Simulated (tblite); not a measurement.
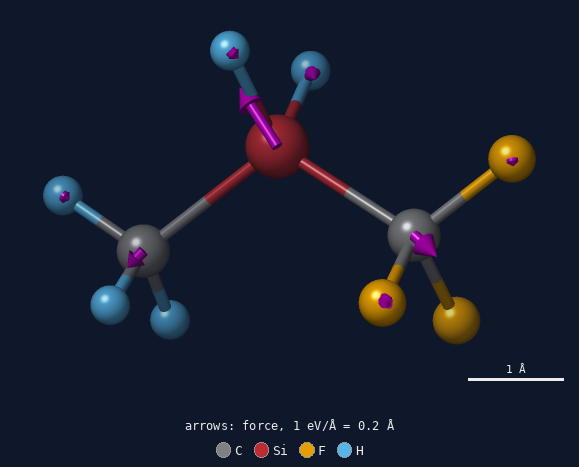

Starting geometry of C2H5F3Si with the computed forces as purple arrows. Style: ball-and-stick. Shown from a free direction.

The calculation used GFN2-xTB geometry optimisation, gas phase in tblite. 

What follows when this structure is relaxed?

Answer. It isn't relaxed: the largest force vector, on the Si atom, is 3.92 eV/Å. The final displacements follow the starting forces only in part (cosine between the two patterns 0.50). The largest move after the best rigid fit is that of the Si atom, 0.17 Å. By element the largest moves are Si 0.17 Å, H 0.14 Å, F 0.05 Å, C 0.04 Å. Near-neighbour distances that change, for instance: C–Si 1.828 → 1.951 Å, H–Si 1.508 → 1.461 Å, C–Si 1.845 → 1.890 Å, C–F 1.375 → 1.350 Å. Among the angles between lasting bonds that change: C–Si–H 112.6° → 104.1°, H–Si–H 104.7° → 112.8°, C–Si–H 107.0° → 114.7°. The energy falls by 7.59 kcal/mol in 37 geometry steps.

Cost: the GFN2-xTB geometry optimisation behind this (11 atoms in its input) took 0.27 s on one thread of Arm Neoverse N1, with a peak memory of 0.18 GiB. The host was shared with other jobs.
